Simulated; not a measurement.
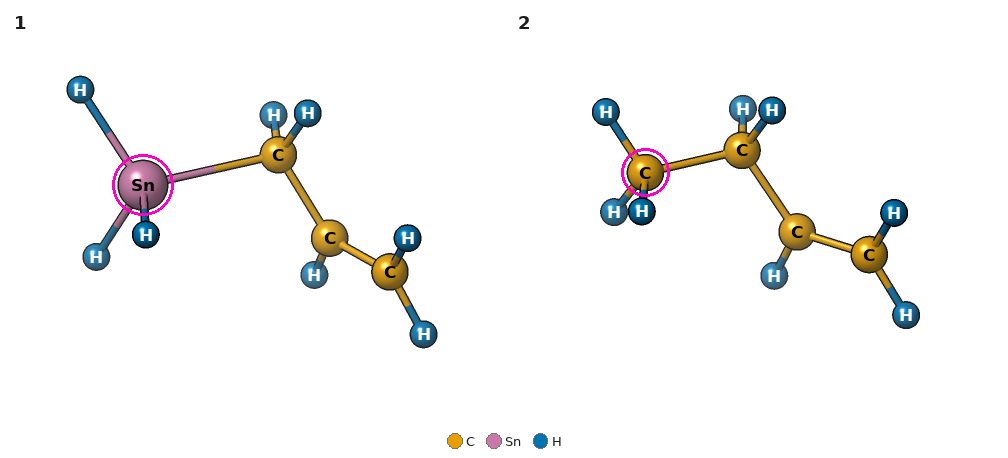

2 molecules with one skeleton, seen from the same side and at one scale; the atom that differs is circled. Charge 0, singlet. Computed geometries: PBE0-D4/def2-TZVP optimisations, one conformation each. Properties computed with an electronic-structure code. Elements past Kr carry core potentials.

One atom differs, called X below: Sn in panel 1, C in panel 2. Their formulas are C3H8Sn (`C=C[CH2][SnH3]`), C4H8 (`C=CCC`).

In which is the dipole moment larger (PBE-D4/def2-TZVPP)?

Answer. In panel 1 (X = Sn).

In which is the HOMO–LUMO gap larger (PBE0-D4/def2-QZVPP)?

Answer. In panel 2 (X = C).

Give the values. With PBE0-D4/def2-TZVP: length of X–C (Å), mean length of X–H (Å), mean angle C–X–H (°). With PBE0-D4/def2-QZVPP: HOMO energy (Kohn–Sham orbital) (eV), HOMO–LUMO gap (eV). With PBE-D4/def2-TZVPP: dipole moment (D).

```json
{"quantity": "length of X–C (Å)", "1 (Sn)": "2.165", "2 (C)": "1.525", "2 − 1": "−0.640"}
{"quantity": "mean length of X–H (Å)", "1 (Sn)": "1.709", "2 (C)": "1.093", "2 − 1": "−0.616"}
{"quantity": "mean angle C–X–H (°)", "1 (Sn)": "109.4", "2 (C)": "111.0", "2 − 1": "+1.6"}
{"quantity": "HOMO energy (Kohn–Sham orbital) (eV)", "1 (Sn)": "−6.88", "2 (C)": "−7.39", "2 − 1": "−0.51"}
{"quantity": "HOMO–LUMO gap (eV)", "1 (Sn)": "6.69", "2 (C)": "7.67", "2 − 1": "+0.98"}
{"quantity": "dipole moment (D)", "1 (Sn)": "0.56", "2 (C)": "0.43", "2 − 1": "−0.13"}
```

Wall time of the runs with 12 atoms in the input: PBE-D4/def2-TZVPP single point (2 runs), 1.8 to 1.9 s each; PBE0-D4/def2-QZVPP single point (2 runs), 5.5 to 6.5 s each; PBE0-D4/def2-TZVP relaxation (2 runs), 13 to 19 s each. They ran on 2 to 4 threads (processor not recorded). The times give a sense of scale, and aren't a controlled comparison. The program was a development build.
